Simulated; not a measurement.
CH$_{5}$BBrN

```yaml
atoms:
  - { symbol: B, position_ang: [-1.0576, -0.6823, 0.6859] }
  - { symbol: Br, position_ang: [-0.0359, -2.7452, -0.9353] }
  - { symbol: N, position_ang: [-0.1361, -0.0043, 0.1176] }
  - { symbol: C, position_ang: [0.5986, 1.1993, -0.1018] }
  - { symbol: H, position_ang: [0.1639, -1.0970, -0.5299] }
  - { symbol: H, position_ang: [-1.9281, -1.2162, 1.2603] }
  - { symbol: H, position_ang: [0.2166, 2.0099, 0.5200] }
  - { symbol: H, position_ang: [1.6529, 1.0409, 0.1336] }
  - { symbol: H, position_ang: [0.5258, 1.4948, -1.1504] }
```

A transition-state structure; geometry: PBE0-D4/def2-TZVP.

Level of theory: RKS PBE0-D4/def2-TZVPP.

Q: Predict the electron density and electron localisation function between the atoms.

A: N3···H5 (1.31 Å): the density falls to about 1 e/Å³ on the way; the ELF climbs to about 0.95 towards the hydrogen, as it does in any bond to H.
B–N (1.28 Å): the density is about 2.4 e/Å³ at the midpoint; the ELF peaks at about 0.85 between the atoms: a polar covalent bond.
C–N (1.43 Å): ρ is about 2 e/Å³ halfway; the ELF peaks at about 0.95 between the atoms (a covalent bond).
C–H (1.09 Å): ρ at the midpoint is about 2 e/Å³; the ELF climbs to about 1 towards the hydrogen (an ordinary covalent bond to hydrogen).

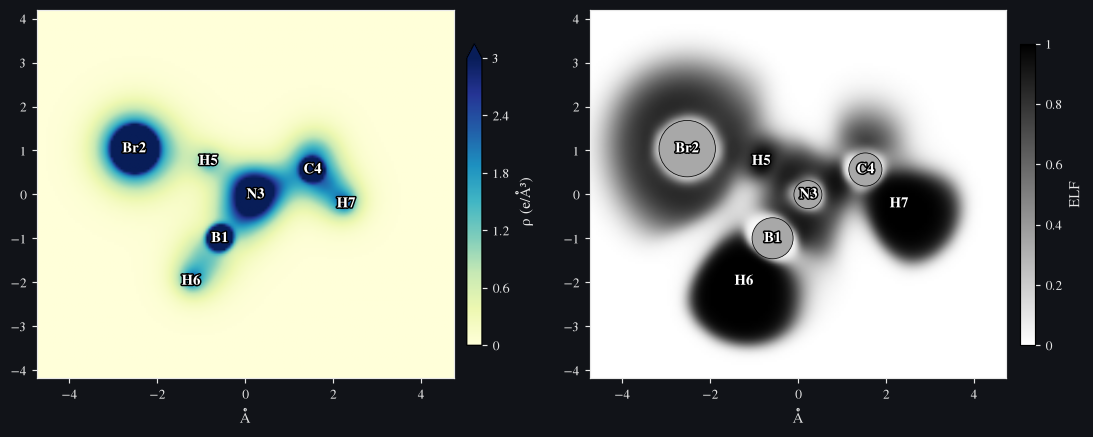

Computed electron density and electron localisation function on the plane of atoms B1, N3 and C4, in this order. Grey discs cover the atomic cores in the ELF map. 

Run time: the PBE0-D4/def2-TZVPP run behind this (9 atoms in its input) needed 2.5 s of wall time on 4 threads of Arm Neoverse V1. The command was `dft run in.yaml --threads 4 --pin off --events-out ev --progress --plain --max-ram 9574MiB`. The host was shared, so the time is rough. The program was a development build.
